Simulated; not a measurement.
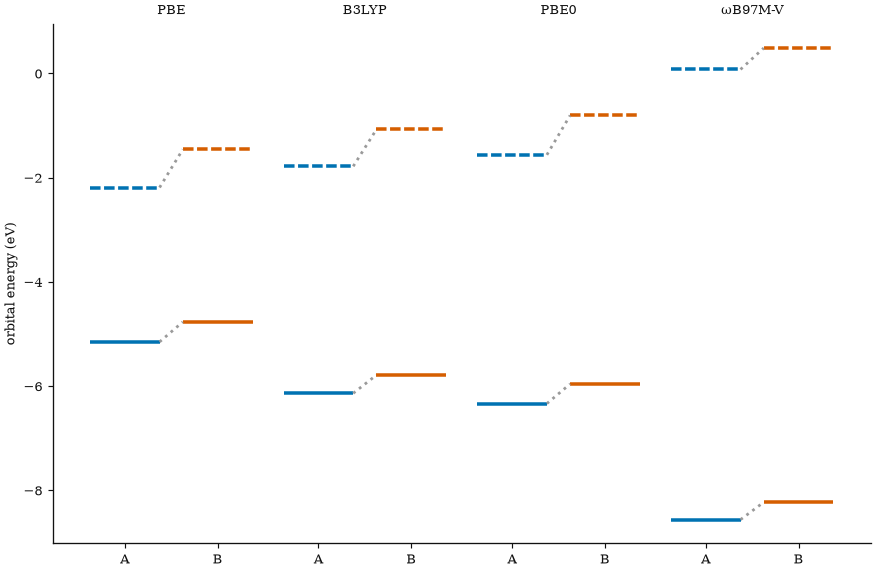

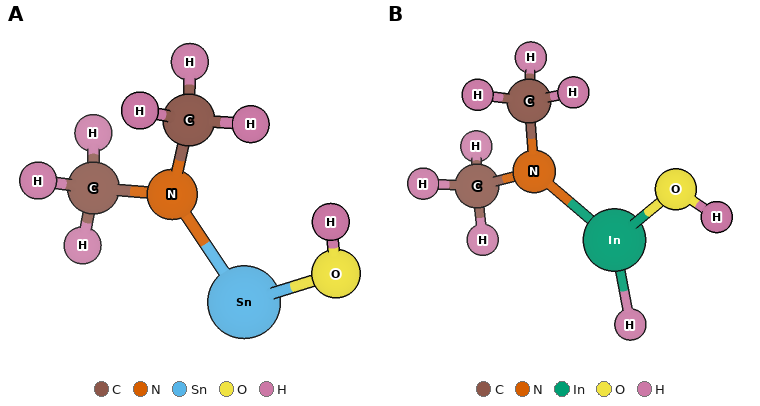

One change: A, C₂H₇NOSn (SMILES C[N](C)[Sn][OH]), becomes B, C₂H₈InNO (SMILES C[N](C)[InH][OH]). SnHO (bound through Sn) on N is replaced by InH₂O (bound through In). HOMO (solid) and LUMO (dashed) computed in def2-TZVPP at PBE0-D4/def2-TZVP geometries, both minima by their frequencies, gas phase. Empty levels above zero depend strongly on the basis.

> What does the change do to HOMO and LUMO?

PBE: the HOMO rises by 0.38 eV, the LUMO rises by 0.73 eV, and the separation goes from 2.96 to 3.31 eV. B3LYP: the HOMO rises by 0.35 eV, the LUMO rises by 0.71 eV, and the separation goes from 4.36 to 4.71 eV. PBE0: the HOMO rises by 0.38 eV, the LUMO rises by 0.76 eV, and the separation goes from 4.77 to 5.15 eV. ωB97M-V: the HOMO rises by 0.33 eV, the LUMO rises by 0.41 eV, and the separation goes from 8.64 to 8.72 eV.

> Do the functionals agree on the effect?

They agree on the direction for both levels; the HOMO shift lies between 0.33 and 0.38 eV and the LUMO shift between 0.41 and 0.76 eV, while the separations themselves differ by up to 5.7 eV between functionals.

Caveats: core potentials past krypton; spin-orbit coupling is left out, and with In and Sn it can shift these values; one conformer of each flexible molecule.
